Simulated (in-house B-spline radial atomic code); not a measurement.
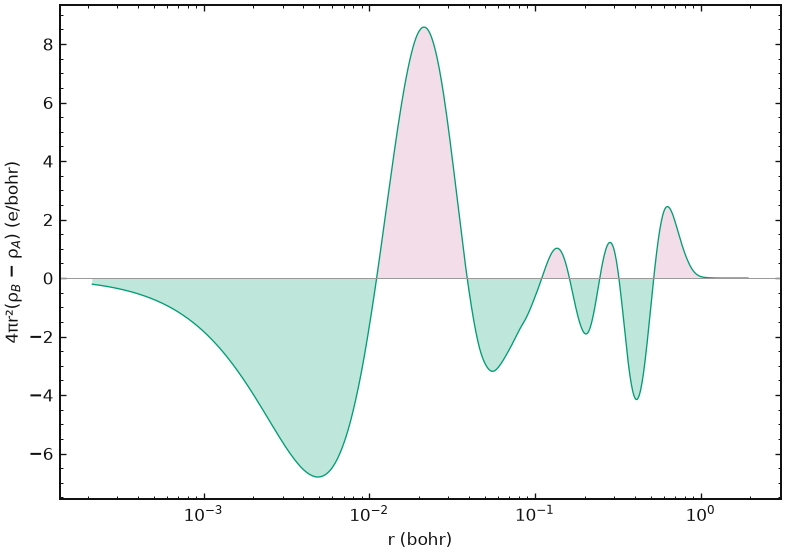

The plutonium ion Pu⁸⁵⁺ was computed in two configurations: [He] 2s1 2p5 6f1 (open shells shared over both j by 2j + 1); [He] 2s2 2p4 5s1 (open shells shared over both j by 2j + 1). Method: Dirac-Hartree-Fock, average of configuration, Fermi nucleus, basis-set limit; computed with an in-house B-spline radial code.

The plot shows the radial density of run B less that of run A; on the logarithmic r axis, areas aren't charges.

**Which run is A and which is B? Where does the charge move?**

A is [He] 2s2 2p4 5s1 (open shells shared over both j by 2j + 1); B is [He] 2s1 2p5 6f1 (open shells shared over both j by 2j + 1). B holds 0.78 electrons more than A where the difference is positive (most at r = 0.021 bohr) and 0.78 electrons fewer where it is negative (most at r = 0.0049 bohr), with no net change. The energy of B less that of A is 5279 eV.

Of two timed runs behind this, the shorter took 0.28 s of wall time and the longer 0.4 s, on one thread (processor not recorded).
